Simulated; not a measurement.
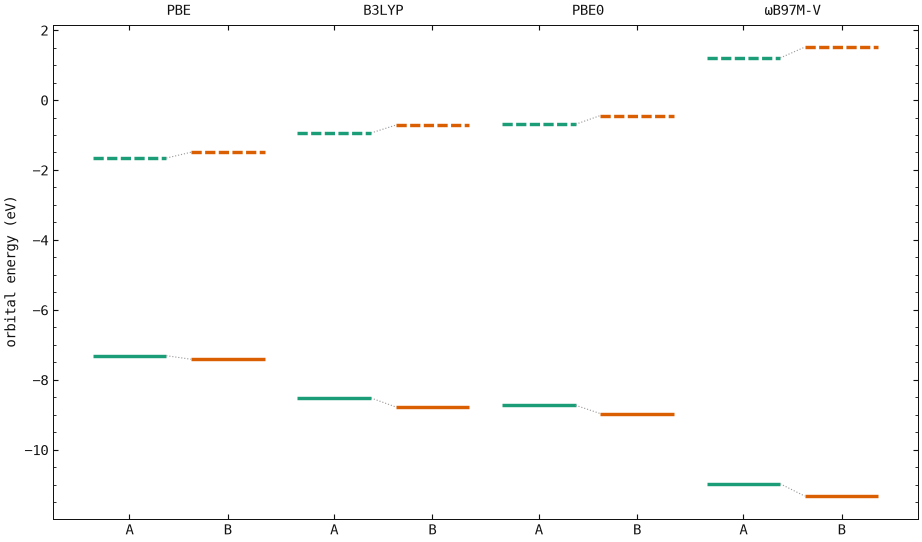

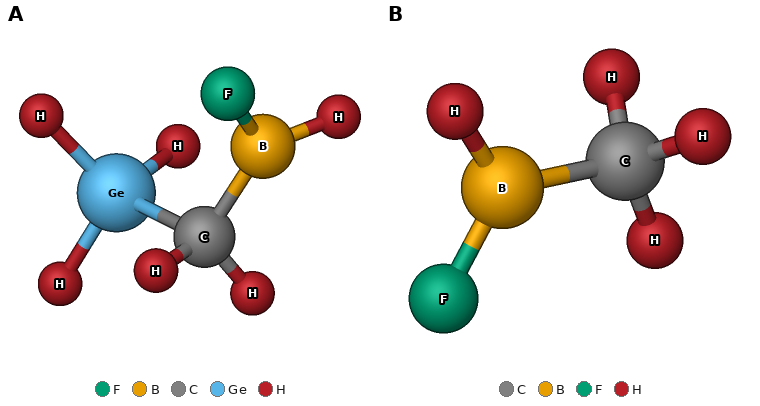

One change: A, CH₆BFGe (SMILES FB[CH2][GeH3]), becomes B, CH₄BF (SMILES CBF). GeH₃ on C is replaced by H. HOMO (solid) and LUMO (dashed) computed in def2-TZVPP at PBE0-D4/def2-TZVP geometries, both minima by their frequencies, gas phase. Empty levels above zero depend strongly on the basis.

### What does the change do to HOMO and LUMO?

PBE: the HOMO falls by 0.10 eV, the LUMO rises by 0.17 eV, and the separation goes from 5.65 to 5.92 eV. B3LYP: the HOMO falls by 0.25 eV, the LUMO rises by 0.22 eV, and the separation goes from 7.58 to 8.06 eV. PBE0: the HOMO falls by 0.24 eV, the LUMO rises by 0.25 eV, and the separation goes from 8.04 to 8.52 eV. ωB97M-V: the HOMO falls by 0.35 eV, the LUMO rises by 0.31 eV, and the separation goes from 12.18 to 12.84 eV.

### Do the functionals agree on the effect?

They agree on the direction for both levels; the HOMO shift lies between −0.35 and −0.10 eV and the LUMO shift between 0.17 and 0.31 eV, while the separations themselves differ by up to 6.9 eV between functionals.

Caveats: one conformer of each flexible molecule.
